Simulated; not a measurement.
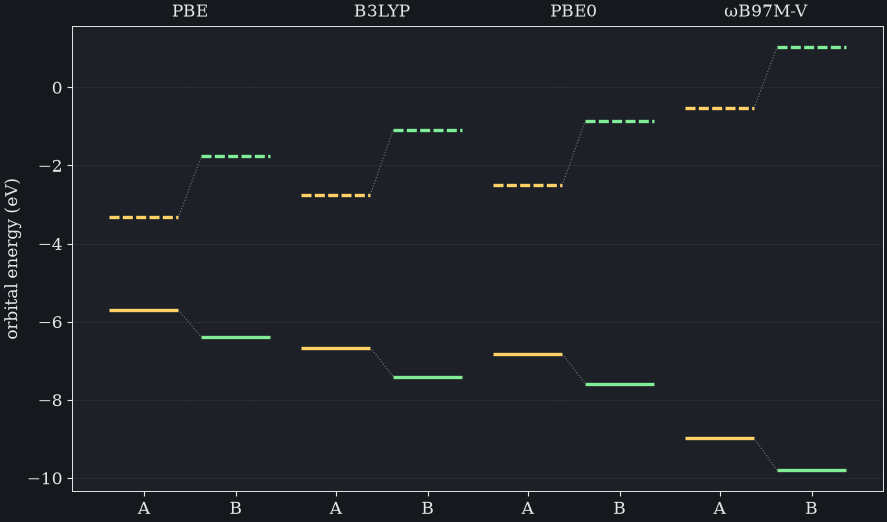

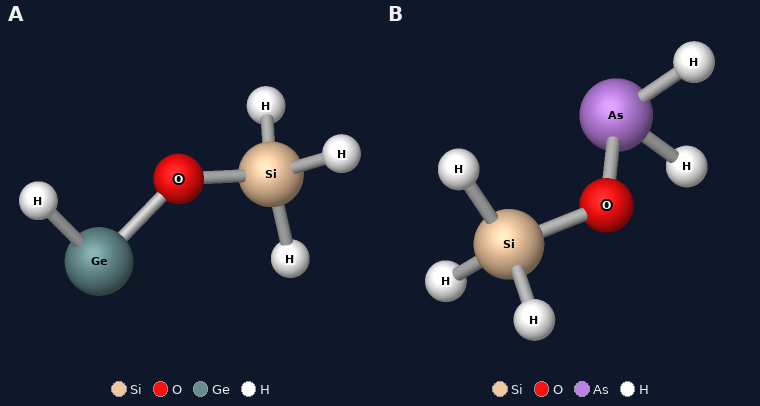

One change: A, GeSiH₄O (SMILES [SiH3][O][GeH]), becomes B, SiAsH₅O (SMILES [SiH3]O[AsH2]). GeH on O is replaced by AsH₂. HOMO (solid) and LUMO (dashed) computed in def2-TZVPP at PBE0-D4/def2-TZVP geometries, both minima by their frequencies, gas phase. Empty levels above zero depend strongly on the basis.

> What does the change do to HOMO and LUMO?

PBE: the HOMO falls by 0.68 eV, the LUMO rises by 1.57 eV, and the separation goes from 2.38 to 4.63 eV. B3LYP: the HOMO falls by 0.74 eV, the LUMO rises by 1.67 eV, and the separation goes from 3.91 to 6.33 eV. PBE0: the HOMO falls by 0.77 eV, the LUMO rises by 1.65 eV, and the separation goes from 4.31 to 6.73 eV. ωB97M-V: the HOMO falls by 0.82 eV, the LUMO rises by 1.56 eV, and the separation goes from 8.46 to 10.84 eV.

> Do the functionals agree on the effect?

They agree on the direction for both levels; the HOMO shift lies between −0.82 and −0.68 eV and the LUMO shift between 1.56 and 1.67 eV, while the separations themselves differ by up to 6.2 eV between functionals.
